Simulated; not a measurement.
**LuBiF₆: geometry relaxation (part 1 of 4)**

System: LuBiF₆ (P1, 8 atoms in the cell).
Method: DFT, PBEsol, plane waves, PAW, no spin polarisation.

The structure was built on a prototype by a generator; it need not be a known phase. Figures and captions count atoms from 1; the log counts them from 0 in places.

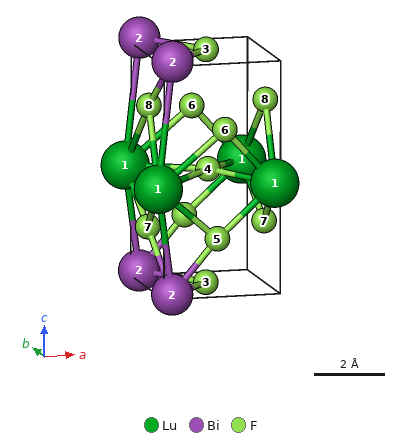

*The starting structure (ball-and-stick view of the cell of the calculation, seen slightly off an axis; atoms are numbered from 1 in the order of the input). An atom can appear more than once, as a periodic image.*

## The input
```yaml
crystal:
  lattice:
    - [3.4616661151, -0.0136512432, -0.009360597]
    - [-0.0136512432, 3.4660277756, -0.0083410459]
    - [-0.0187065375, -0.0166690317, 6.8297042111]
  atoms:
    - { symbol: Lu, position: [-0.0565854209, -0.0261545166, 0.4786883022] }
    - { symbol: Bi, position: [0.0826962254, 0.0412562582, 0.0158631826] }
    - { symbol: F, position: [0.499665125, 0.4932363332, 0.0111969579] }
    - { symbol: F, position: [0.5153770505, 0.4862221248, 0.498618965] }
    - { symbol: F, position: [0.4571623141, -0.0062606879, 0.2506094905] }
    - { symbol: F, position: [0.5032379568, -0.0639346865, 0.7241776143] }
    - { symbol: F, position: [0.0021046207, 0.5012590876, 0.2620671427] }
    - { symbol: F, position: [-0.0031808987, 0.4495166973, 0.7877776514] }
kpoints:
  mp_grid: { grid: [6, 6, 4] }
hamiltonian:
  xc: pbesol
scf:
  occupations: { method: fermi_dirac, width: 0.05 }
relax:
  f_tol: 0.01
  cell: {}
  max_steps: 120
```

Run on 4 threads of Intel Xeon (Sapphire Rapids), 32 GiB of memory available, shared host.

Run as:
```bash
dft run input.yaml --threads 4 --pin off --max-ram 4608MiB --backend cpu --events-out ev --progress --plain --runs-dir out
```

## Output
```
Engine: dft, x86_64-unknown-linux-gnu
Pseudopotentials: kind: paw
Pseudopotential: Lu, paw, valence charge 25, recommended cutoff 420 eV (normal), Lu.paw
Pseudopotential: Bi, paw, valence charge 15, recommended cutoff 420 eV (normal), Bi.paw
Pseudopotential: F, paw, valence charge 7, recommended cutoff 420 eV (normal), F.paw
Functional definition: PBEsol
  exchange = pbesol_x
  correlation = pbesol_c
Crystal: 8 atoms, lattice volume = 81.942 Å³
Basis set: ecut = 420 eV, 1589 PW (Γ), exchange–correlation on 48×48×96 points (8 copies of the dense FFT grid, shifted against one another)
Bands: 50, of which v1, the nominal top of the filled ones, is band 41 counted from 1 (40 counted from 0)
Symmetry: 1 space group operations
Space group: P1 (ITA 1), of the structure as read, at distance tolerance 4.3e-5 Å
k-points: 76 of 144 (time reversal used)
Non-local potential: Lu, projectors of the file, l = 0: 3, l = 1: 2, l = 2: 2, l = 3: 3
Non-local potential: Bi, projectors of the file, l = 0: 2, l = 1: 2, l = 2: 2, l = 3: 2
Non-local potential: F, projectors of the file, l = 0: 2, l = 1: 2, l = 2: 1
PAW form: soft (Blöchl's): semilocal exchange-correlation on the pseudo side does not see the compensation charge
PAW frozen core: Lu, regenerated for the run's functional, and the local potential with it (the file was generated under x = pbe(κ = 0.804, μ = 0.2195149727645171), c = pbe(β = 0.06672455060314922))
PAW frozen core: Bi, regenerated for the run's functional, and the local potential with it (the file was generated under x = pbe(κ = 0.804, μ = 0.2195149727645171), c = pbe(β = 0.06672455060314922))
PAW frozen core: F, regenerated for the run's functional, and the local potential with it (the file was generated under x = pbe(κ = 0.804, μ = 0.2195149727645171), c = pbe(β = 0.06672455060314922))
PAW one-centre angular grid: Lu, 590 points (default); XC on 64 Gauss nodes
PAW one-centre angular grid: Bi, 590 points (default); XC on 64 Gauss nodes
PAW one-centre angular grid: F, 110 points (default); XC on 64 Gauss nodes
Initial density: superposition of atomic densities (neutral atoms: chi_scale 0, normalization atom), corrected by the library's trained network
Initial wavefunctions: pseudopotential atomic-orbital guess
Functional: x = pbesol(κ = 0.804, μ = 0.12345679012345678), c = pbesol(β = 0.046)
SCF iter   1: F=—  HF=-31660.776382 eV  |F-HF|=—  |Δ(HF+E_count)|=         —  Δρ=1.94e-2  dr2=2.08e-1  ethr=1.77e-3  ⟨swp⟩=6.9  Hψ=16618  notcnv=0  defer=17
preconditioner: auto → Resta (q_TF=auto, 2.729 Å⁻¹)  ε∞=5.4  [insulator: Δε(μ)=3.157 eV  Ē_g=17.463 eV  σ=0.050 eV  W_gap=1.00  n_scr=34 (ndim 8)  ℏωp=36.7 eV  f_vac=0.007  D(μ)=0.00/eV (n_scr^D=0)  ε∞_Penn≈5.4]
SCF iter   2: F=—  HF=-31660.711132 eV  |F-HF|=—  |Δ(HF+E_count)|=   6.53e-2  Δρ=3.26e-3  dr2=9.84e-3  ethr=2.53e-4  ⟨swp⟩=3.0  Hψ=8676  notcnv=0  defer=105
SCF iter   3: F=—  HF=-31660.710328 eV  |F-HF|=—  |Δ(HF+E_count)|=   8.04e-4  Δρ=1.79e-3  dr2=3.57e-3  ethr=1.20e-5  ⟨swp⟩=2.9  Hψ=6963  notcnv=0  defer=105
SCF iter   4: F=—  HF=-31660.710001 eV  |F-HF|=—  |Δ(HF+E_count)|=   3.27e-4  Δρ=9.28e-4  dr2=5.75e-4  ethr=4.35e-6  ⟨swp⟩=2.0  Hψ=6823  notcnv=0  defer=105
SCF iter   5: F=—  HF=-31660.709618 eV  |F-HF|=—  |Δ(HF+E_count)|=   3.83e-4  Δρ=2.78e-4  dr2=7.15e-5  ethr=7.02e-7  ⟨swp⟩=3.0  Hψ=8689  notcnv=0  defer=105
SCF iter   6: F=—  HF=-31660.709548 eV  |F-HF|=—  |Δ(HF+E_count)|=   7.02e-5  Δρ=1.74e-4  dr2=2.33e-5  ethr=8.71e-8  ⟨swp⟩=2.4  Hψ=7025  notcnv=0  defer=105
SCF iter   7: F=—  HF=-31660.709545 eV  |F-HF|=—  |Δ(HF+E_count)|=   2.98e-6  Δρ=5.99e-5  dr2=2.42e-6  ethr=2.84e-8  ⟨swp⟩=2.1  Hψ=6438  notcnv=0  defer=105
SCF iter   8: F=—  HF=-31660.709545 eV  |F-HF|=—  |Δ(HF+E_count)|=   2.54e-7  Δρ=2.41e-5  dr2=2.69e-7  ethr=2.95e-9  ⟨swp⟩=2.0  Hψ=6800  notcnv=0  defer=105
SCF iter   9: F=-31660.709545 eV  HF=-31660.709545 eV  |F-HF|=1.74e-8  |Δ(HF+E_count)|=   3.14e-8  Δρ=9.62e-6  dr2=4.95e-8  ethr=1.22e-10  ⟨swp⟩=6.2  Hψ=19729  notcnv=0
SCF 1 converged in 9 iterations: F = -31660.709545 eV  dr2 = 4.95e-8
  greatest PAW one-centre occupation: 0.998 electrons in one spin orbital (limit 2), on the Lu atom at site 0 (counted from 0), in its partial waves of l = 0
relax step   1: F+E_penalty+E_count = -31660.70954498 eV  Δ(F+E_penalty+E_count) = +0.000e0 eV  max|allowed force component| = 3.967e0 eV/Å  Δτ_max = 0.0000 Å  P = +21.153 GPa  Ω = 81.942 Å³  (9 SCF iters, dr2 threshold 1.00e-7 eV, accepted)
Crystal: 8 atoms, lattice volume = 90.116 Å³
Basis set: ecut = 420 eV, 1751 PW (Γ), exchange–correlation on 48×48×96 points (8 copies of the dense FFT grid, shifted against one another)
Initial density: handed on by an earlier stage of this run
Initial wavefunctions: those handed on with the density
SCF iter   1: F=—  HF=-31662.755966 eV  |F-HF|=—  |Δ(HF+E_count)|=         —  Δρ=5.98e-2  dr2=2.94e0  ethr=3.10e-3  ⟨swp⟩=9.8  Hψ=21275  notcnv=0  defer=6
preconditioner: auto → Resta (q_TF=auto, 2.686 Å⁻¹)  ε∞=5.2  [insulator: Δε(μ)=2.592 eV  Ē_g=17.088 eV  σ=0.050 eV  W_gap=1.00  n_scr=36 (ndim 8)  ℏωp=35.0 eV  f_vac=0.013  D(μ)=0.00/eV (n_scr^D=0)  ε∞_Penn≈5.2]
SCF iter   2: F=—  HF=-31661.953858 eV  |F-HF|=—  |Δ(HF+E_count)|=   8.02e-1  Δρ=2.25e-2  dr2=3.87e-1  ethr=3.10e-3  ⟨swp⟩=4.0  Hψ=8707  notcnv=0  defer=144
SCF iter   3: F=—  HF=-31661.867114 eV  |F-HF|=—  |Δ(HF+E_count)|=   8.67e-2  Δρ=1.03e-2  dr2=4.47e-2  ethr=4.72e-4  ⟨swp⟩=4.1  Hψ=11444  notcnv=0  defer=144
SCF iter   4: F=—  HF=-31661.880382 eV  |F-HF|=—  |Δ(HF+E_count)|=   1.33e-2  Δρ=6.71e-3  dr2=1.84e-2  ethr=5.45e-5  ⟨swp⟩=4.1  Hψ=11812  notcnv=0  defer=140
SCF iter   5: F=—  HF=-31661.862669 eV  |F-HF|=—  |Δ(HF+E_count)|=   1.77e-2  Δρ=1.43e-3  dr2=1.65e-3  ethr=2.24e-5  ⟨swp⟩=3.2  Hψ=11063  notcnv=0  defer=140
SCF iter   6: F=—  HF=-31661.862441 eV  |F-HF|=—  |Δ(HF+E_count)|=   2.28e-4  Δρ=6.44e-4  dr2=4.45e-4  ethr=2.01e-6  ⟨swp⟩=2.2  Hψ=8378  notcnv=0  defer=140
SCF iter   7: F=—  HF=-31661.862536 eV  |F-HF|=—  |Δ(HF+E_count)|=   9.55e-5  Δρ=2.40e-4  dr2=4.88e-5  ethr=5.43e-7  ⟨swp⟩=3.6  Hψ=9730  notcnv=0  defer=140
SCF iter   8: F=—  HF=-31661.862537 eV  |F-HF|=—  |Δ(HF+E_count)|=   9.15e-7  Δρ=1.09e-4  dr2=7.48e-6  ethr=5.96e-8  ⟨swp⟩=3.5  Hψ=9378  notcnv=0  defer=140
SCF iter   9: F=—  HF=-31661.862538 eV  |F-HF|=—  |Δ(HF+E_count)|=   4.32e-7  Δρ=5.38e-5  dr2=1.80e-6  ethr=9.12e-9  ⟨swp⟩=2.2  Hψ=6442  notcnv=0  defer=140
SCF iter  10: F=-31661.862538 eV  HF=-31661.862538 eV  |F-HF|=5.60e-9  |Δ(HF+E_count)|=   9.31e-8  Δρ=1.32e-5  dr2=1.12e-7  ethr=9.76e-10  ⟨swp⟩=7.0  Hψ=22589  notcnv=0
SCF 2 converged in 10 iterations: F = -31661.862538 eV  dr2 = 1.12e-7
relax step   2: F+E_penalty+E_count = -31661.86253780 eV  Δ(F+E_penalty+E_count) = -1.153e0 eV  max|allowed force component| = 1.227e0 eV/Å  Δτ_max = 0.1844 Å  P = -0.464 GPa  Ω = 90.116 Å³  energy of the carried Pulay correction = -4.725e-2 eV  (10 SCF iters, dr2 threshold 8.00e-7 eV, accepted)
[... from here on the SCF iterations and repeated set-up lines of each step are left out, up to the last step ...]
SCF 3 converged in 8 iterations: F = -31661.977379 eV  dr2 = 2.69e-7
relax step   3: F+E_penalty+E_count = -31661.97737938 eV  Δ(F+E_penalty+E_count) = -1.148e-1 eV  max|allowed force component| = 6.182e-1 eV/Å  Δτ_max = 0.0378 Å  P = -0.982 GPa  Ω = 90.446 Å³  energy of the carried Pulay correction = -4.906e-2 eV  (8 SCF iters, dr2 threshold 8.00e-7 eV, accepted)
SCF 4 converged in 10 iterations: F = -31662.186190 eV  dr2 = 2.81e-7
relax step   4: F+E_penalty+E_count = -31662.18618968 eV  Δ(F+E_penalty+E_count) = -2.088e-1 eV  max|allowed force component| = 6.430e-1 eV/Å  Δτ_max = 0.1518 Å  P = -0.269 GPa  Ω = 92.125 Å³  energy of the carried Pulay correction = -5.818e-2 eV  (10 SCF iters, dr2 threshold 8.00e-7 eV, accepted)
SCF 5 converged in 10 iterations: F = -31662.261848 eV  dr2 = 4.35e-7
relax step   5: F+E_penalty+E_count = -31662.26184762 eV  Δ(F+E_penalty+E_count) = -7.566e-2 eV  max|allowed force component| = 1.734e-1 eV/Å  Δτ_max = 0.1859 Å  P = -0.820 GPa  Ω = 95.280 Å³  energy of the carried Pulay correction = -7.486e-2 eV  (10 SCF iters, dr2 threshold 8.00e-7 eV, accepted)
SCF 6 converged in 10 iterations: F = -31662.314475 eV  dr2 = 9.24e-8
relax step   6: F+E_penalty+E_count = -31662.31447500 eV  Δ(F+E_penalty+E_count) = -5.263e-2 eV  max|allowed force component| = 2.034e-1 eV/Å  Δτ_max = 0.2000 Å  P = +1.473 GPa  Ω = 93.587 Å³  energy of the carried Pulay correction = -6.598e-2 eV  (10 SCF iters, dr2 threshold 8.00e-7 eV, accepted)
SCF 7 converged in 10 iterations: F = -31662.393000 eV  dr2 = 3.37e-7
relax step   7: F+E_penalty+E_count = -31662.39300024 eV  Δ(F+E_penalty+E_count) = -7.853e-2 eV  max|allowed force component| = 2.881e-1 eV/Å  Δτ_max = 0.2000 Å  P = -0.210 GPa  Ω = 94.978 Å³  energy of the carried Pulay correction = -7.329e-2 eV  (10 SCF iters, dr2 threshold 8.00e-7 eV, accepted)
SCF 8 converged in 10 iterations: F = -31662.430746 eV  dr2 = 2.63e-7
relax step   8: F+E_penalty+E_count = -31662.43074552 eV  Δ(F+E_penalty+E_count) = -3.775e-2 eV  max|allowed force component| = 5.138e-1 eV/Å  Δτ_max = 0.1950 Å  P = +1.155 GPa  Ω = 96.011 Å³  energy of the carried Pulay correction = -7.864e-2 eV  (10 SCF iters, dr2 threshold 8.00e-7 eV, accepted)
SCF 9 converged in 10 iterations: F = -31662.503722 eV  dr2 = 2.86e-7
relax step   9: F+E_penalty+E_count = -31662.50372219 eV  Δ(F+E_penalty+E_count) = -7.298e-2 eV  max|allowed force component| = 4.166e-1 eV/Å  Δτ_max = 0.1454 Å  P = -0.416 GPa  Ω = 99.472 Å³  energy of the carried Pulay correction = -9.613e-2 eV  (10 SCF iters, dr2 threshold 8.00e-7 eV, accepted)
SCF 10 converged in 10 iterations: F = -31662.556642 eV  dr2 = 1.34e-7
relax step  10: F+E_penalty+E_count = -31662.55664240 eV  Δ(F+E_penalty+E_count) = -5.292e-2 eV  max|allowed force component| = 2.905e-1 eV/Å  Δτ_max = 0.2000 Å  P = -0.246 GPa  Ω = 101.027 Å³  energy of the carried Pulay correction = -1.038e-1 eV  (10 SCF iters, dr2 threshold 8.00e-7 eV, accepted)
SCF 11 converged in 10 iterations: F = -31662.518694 eV  dr2 = 1.62e-7
relax step  11: F+E_penalty+E_count = -31662.51869421 eV  Δ(F+E_penalty+E_count) = +3.795e-2 eV  max|allowed force component| = 8.344e-1 eV/Å  Δτ_max = 0.1931 Å  P = +1.610 GPa  Ω = 101.539 Å³  energy of the carried Pulay correction = -1.063e-1 eV  (10 SCF iters, dr2 threshold 8.00e-7 eV, rejected (line search))
SCF 12 converged in 15 iterations: F = -31662.584868 eV  dr2 = 9.10e-12
relax step  12: F+E_penalty+E_count = -31662.58486782 eV  Δ(F+E_penalty+E_count) = -2.823e-2 eV  max|allowed force component| = 2.871e-1 eV/Å  Δτ_max = 0.0939 Å  P = +0.436 GPa  Ω = 100.774 Å³  energy of the carried Pulay correction = -1.025e-1 eV  (15 SCF iters, accepted)
SCF 13 converged in 8 iterations: F = -31662.615342 eV  dr2 = 2.52e-7
relax step  13: F+E_penalty+E_count = -31662.61534231 eV  Δ(F+E_penalty+E_count) = -3.047e-2 eV  max|allowed force component| = 4.843e-1 eV/Å  Δτ_max = 0.0976 Å  P = -0.022 GPa  Ω = 101.300 Å³  energy of the carried Pulay correction = -1.051e-1 eV  (8 SCF iters, dr2 threshold 8.00e-7 eV, accepted)
SCF 14 converged in 9 iterations: F = -31662.668714 eV  dr2 = 3.23e-7
relax step  14: F+E_penalty+E_count = -31662.66871407 eV  Δ(F+E_penalty+E_count) = -5.337e-2 eV  max|allowed force component| = 3.328e-1 eV/Å  Δτ_max = 0.1462 Å  P = -0.059 GPa  Ω = 101.693 Å³  energy of the carried Pulay correction = -1.070e-1 eV  (9 SCF iters, dr2 threshold 8.00e-7 eV, accepted)
SCF 15 converged in 10 iterations: F = -31662.773073 eV  dr2 = 2.26e-7
relax step  15: F+E_penalty+E_count = -31662.77307261 eV  Δ(F+E_penalty+E_count) = -1.044e-1 eV  max|allowed force component| = 1.828e-1 eV/Å  Δτ_max = 0.2000 Å  P = +0.560 GPa  Ω = 101.968 Å³  energy of the carried Pulay correction = -1.083e-1 eV  (10 SCF iters, dr2 threshold 8.00e-7 eV, accepted)
SCF 16 converged in 10 iterations: F = -31662.826425 eV  dr2 = 2.70e-7
relax step  16: F+E_penalty+E_count = -31662.82642541 eV  Δ(F+E_penalty+E_count) = -5.335e-2 eV  max|allowed force component| = 4.158e-1 eV/Å  Δτ_max = 0.1947 Å  P = -0.589 GPa  Ω = 103.168 Å³  energy of the carried Pulay correction = -1.141e-1 eV  (10 SCF iters, dr2 threshold 8.00e-7 eV, accepted)
SCF 17 converged in 10 iterations: F = -31662.890475 eV  dr2 = 3.51e-7
relax step  17: F+E_penalty+E_count = -31662.89047524 eV  Δ(F+E_penalty+E_count) = -6.405e-2 eV  max|allowed force component| = 3.504e-1 eV/Å  Δτ_max = 0.2000 Å  P = +0.136 GPa  Ω = 103.130 Å³  energy of the carried Pulay correction = -1.139e-1 eV  (10 SCF iters, dr2 threshold 8.00e-7 eV, accepted)
SCF 18 converged in 10 iterations: F = -31662.951349 eV  dr2 = 3.19e-7
relax step  18: F+E_penalty+E_count = -31662.95134887 eV  Δ(F+E_penalty+E_count) = -6.087e-2 eV  max|allowed force component| = 6.548e-1 eV/Å  Δτ_max = 0.1928 Å  P = -0.834 GPa  Ω = 103.236 Å³  energy of the carried Pulay correction = -1.144e-1 eV  (10 SCF iters, dr2 threshold 8.00e-7 eV, accepted)
SCF 19 converged in 10 iterations: F = -31663.048298 eV  dr2 = 2.55e-7
relax step  19: F+E_penalty+E_count = -31663.04829811 eV  Δ(F+E_penalty+E_count) = -9.695e-2 eV  max|allowed force component| = 6.676e-1 eV/Å  Δτ_max = 0.1948 Å  P = -0.067 GPa  Ω = 102.767 Å³  energy of the carried Pulay correction = -1.122e-1 eV  (10 SCF iters, dr2 threshold 8.00e-7 eV, accepted)
SCF 20 converged in 10 iterations: F = -31663.221546 eV  dr2 = 1.58e-7
relax step  20: F+E_penalty+E_count = -31663.22154614 eV  Δ(F+E_penalty+E_count) = -1.732e-1 eV  max|allowed force component| = 4.717e-1 eV/Å  Δτ_max = 0.2000 Å  P = +0.552 GPa  Ω = 103.068 Å³  energy of the carried Pulay correction = -1.136e-1 eV  (10 SCF iters, dr2 threshold 8.00e-7 eV, accepted)
SCF 21 converged in 10 iterations: F = -31663.381823 eV  dr2 = 1.47e-7
relax step  21: F+E_penalty+E_count = -31663.38182272 eV  Δ(F+E_penalty+E_count) = -1.603e-1 eV  max|allowed force component| = 2.252e-1 eV/Å  Δτ_max = 0.1953 Å  P = -1.067 GPa  Ω = 104.297 Å³  energy of the carried Pulay correction = -1.194e-1 eV  (10 SCF iters, dr2 threshold 8.00e-7 eV, accepted)
SCF 22 converged in 10 iterations: F = -31663.494272 eV  dr2 = 7.47e-8
relax step  22: F+E_penalty+E_count = -31663.49427209 eV  Δ(F+E_penalty+E_count) = -1.124e-1 eV  max|allowed force component| = 4.490e-1 eV/Å  Δτ_max = 0.2000 Å  P = +0.583 GPa  Ω = 103.792 Å³  energy of the carried Pulay correction = -1.171e-1 eV  (10 SCF iters, dr2 threshold 8.00e-7 eV, accepted)
SCF 23 converged in 9 iterations: F = -31663.537194 eV  dr2 = 4.17e-7
relax step  23: F+E_penalty+E_count = -31663.53719390 eV  Δ(F+E_penalty+E_count) = -4.292e-2 eV  max|allowed force component| = 3.504e-1 eV/Å  Δτ_max = 0.1958 Å  P = -0.828 GPa  Ω = 104.619 Å³  energy of the carried Pulay correction = -1.210e-1 eV  (9 SCF iters, dr2 threshold 8.00e-7 eV, accepted)
SCF 24 converged in 10 iterations: F = -31663.586225 eV  dr2 = 7.12e-8
relax step  24: F+E_penalty+E_count = -31663.58622480 eV  Δ(F+E_penalty+E_count) = -4.903e-2 eV  max|allowed force component| = 1.366e-1 eV/Å  Δτ_max = 0.1266 Å  P = +0.514 GPa  Ω = 104.545 Å³  energy of the carried Pulay correction = -1.206e-1 eV  (10 SCF iters, dr2 threshold 8.00e-7 eV, accepted)
SCF 25 converged in 10 iterations: F = -31663.614931 eV  dr2 = 7.82e-8
relax step  25: F+E_penalty+E_count = -31663.61493106 eV  Δ(F+E_penalty+E_count) = -2.871e-2 eV  max|allowed force component| = 2.218e-1 eV/Å  Δτ_max = 0.2000 Å  P = -0.459 GPa  Ω = 104.522 Å³  energy of the carried Pulay correction = -1.205e-1 eV  (10 SCF iters, dr2 threshold 8.00e-7 eV, accepted)
SCF 26 converged in 10 iterations: F = -31663.539149 eV  dr2 = 9.77e-8
relax step  26: F+E_penalty+E_count = -31663.53914869 eV  Δ(F+E_penalty+E_count) = +7.578e-2 eV  max|allowed force component| = 5.868e-1 eV/Å  Δτ_max = 0.1927 Å  P = +1.506 GPa  Ω = 103.778 Å³  energy of the carried Pulay correction = -1.170e-1 eV  (10 SCF iters, dr2 threshold 8.00e-7 eV, rejected (line search))
SCF 27 converged in 15 iterations: F = -31663.630770 eV  dr2 = 3.36e-11
```

Timing: the PBEsol relaxation behind this (8 atoms in its input) took 5.4 min of wall time on 4 threads of Intel Xeon Platinum 8488C (Sapphire Rapids). The machine was shared with other jobs. The program was a development build.
